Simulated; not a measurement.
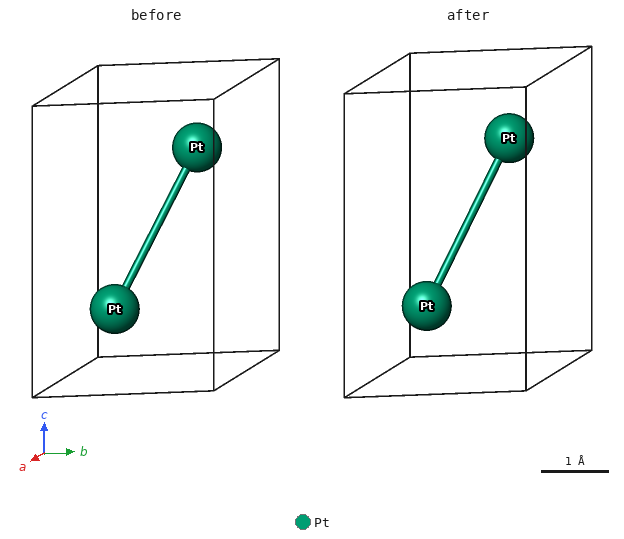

The structure of a crystal of Pt (built on the hcp type) (coarse preliminary run) before (left) and after (right) a relaxation, at one scale.

A ball-and-stick model of the cell of the calculation, seen slightly off an axis.

These are results of DFT PBE, scalar-relativistic, plane waves, PAW, not measurements.

The input:
```yaml
crystal:
  lattice:
    - [2.7716678567, 0.0, 0.0]
    - [-1.3858339283, 2.4003347747, 0.0]
    - [0.0, 0.0, 4.5270574992]
  atoms:
    - { symbol: Pt, position: [0.3333333333, 0.6666666667, 0.75] }
    - { symbol: Pt, position: [0.6666666667, 0.3333333333, 0.25] }
basis:
  ecutwfc: 600
  ecutrho_ratio: 5
kpoints:
  mp_grid: { grid: [8, 8, 4] }
hamiltonian:
  xc: pbe
scf:
  occupations: { method: gaussian, width: 0.05 }
output:
  forces: true
  stress: true
  eigenvalues: true
relax:
  f_tol: 0.03
  max_steps: 60
  cell: { stress_tol: 0.6 }
```

Q: Describe what moved and what it gained.

A: After 4 accepted moves (5 points after the start) the energy has fallen by 34.7 meV per atom. All forces vanish by symmetry, so only the cell relaxes. The pressure goes from 12.13 to −0.02 GPa. At 1 point the geometry stayed and the basis and grid were re-selected for the new cell (energy shift of less than 0.05 meV per atom at most each time). The atoms keep their places relative to the cell (all moves are under 0.005 Å). The volume changes by +4.6 %, with a = b 2.772 → 2.776 Å (+0.2 %), c 4.527 → 4.719 Å (+4.2 %). Some distances before and after: Pt1–Pt2 2.772 → 2.852 Å, Pt1–Pt1 2.772 → 2.776 Å. The space group stays P6_3/mmc (No. 194).

Timing: the PBE cell relaxation behind this (2 atoms in its input) took 4.3 s (wall time) on 4 threads (processor not recorded). The program was a development build.
